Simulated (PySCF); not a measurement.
## Single-point calculation, with input and output: AcCl2 (charge +1)

AcCl2, charge +1, computed with RKS PBE0, Ac Stuttgart RSC 1997 with ECP60, Cl def2-SVP; non-relativistic Hamiltonian with a scalar-relativistic core potential; density fitting (PySCF 2.14.0).

It belongs to a series of runs on one base structure; here: finer grid at the relaxed geometry.

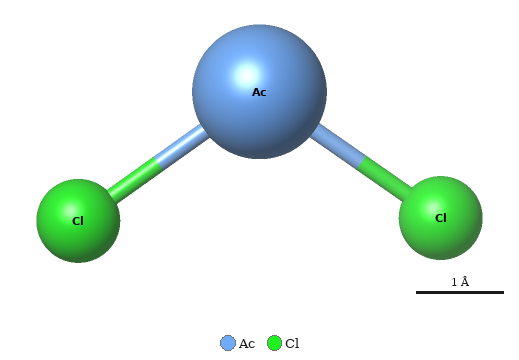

Fig. 1: The structure as given in the input (ball-and-stick view, seen on its broad side). Sticks mark near contacts. Bond lengths as drawn: Ac–Cl 2.57 Å.

The input
```python
mol = gto.M(atom='''
Ac     0.00000    -0.00000    -0.50461
Cl     2.09926    -0.00000     0.98202
Cl    -2.09926     0.00000     0.98202''',
    basis={'Ac': 'Stuttgart RSC 1997', 'Cl': 'def2-SVP'},
    ecp={'Ac': 'Stuttgart RSC 1997'},
    charge=1, spin=0)
mf = dft.RKS(mol, xc='PBE0')
mf.grids.atom_grid = (75, 302)  # f atoms: at least (60, 302), unpruned
mf = mf.density_fit()  # Ac AutoAux, Cl def2-universal-JKFIT
mf.conv_tol = 1e-09; mf.max_cycle = 55
mf.kernel(dm0)
```

The script is an equivalent of the set-up of the self-consistent field. The run itself was carried out by a driver, which started from the orbitals of the step before it where there was one and computed the further properties.

Machine: 2 threads of Intel Xeon @ 2.50GHz (Skylake/Cascade Lake), 192 GiB of memory available, shared host.

Launched with:
```bash
OMP_NUM_THREADS=2 python <driver script>
```

What the program printed
```
init E= -1295.35166186841
  HOMO = -0.489133414817883  LUMO = -0.273293385223587  gap/eV = 5.87331
cycle= 1 E= -1295.35166191418  delta_E= -4.58e-08  |g|= 3.83e-05  |ddm|= 0.0503
  HOMO = -0.489129617290745  LUMO = -0.273293809960876  gap/eV = 5.87319
cycle= 2 E= -1295.3516619142  delta_E= -2.5e-11  |g|= 2.44e-05  |ddm|= 9.99e-05
  HOMO = -0.489134290665334  LUMO = -0.273291577817161  gap/eV = 5.87338
Extra cycle  E= -1295.35166191411  delta_E= 8.94e-11  |g|= 2.84e-05  |ddm|= 0.000212
converged SCF energy = -1295.35166191411
```

Summary

- outcome: converged
- total energy: −1295.351662 hartree
- HOMO: −13.31 eV
- LUMO: −7.44 eV
- largest force (length of the vector): 0.006 eV/Å
- wall time: 29 s (CPU time 57 s)
- peak memory: 1.1 GiB
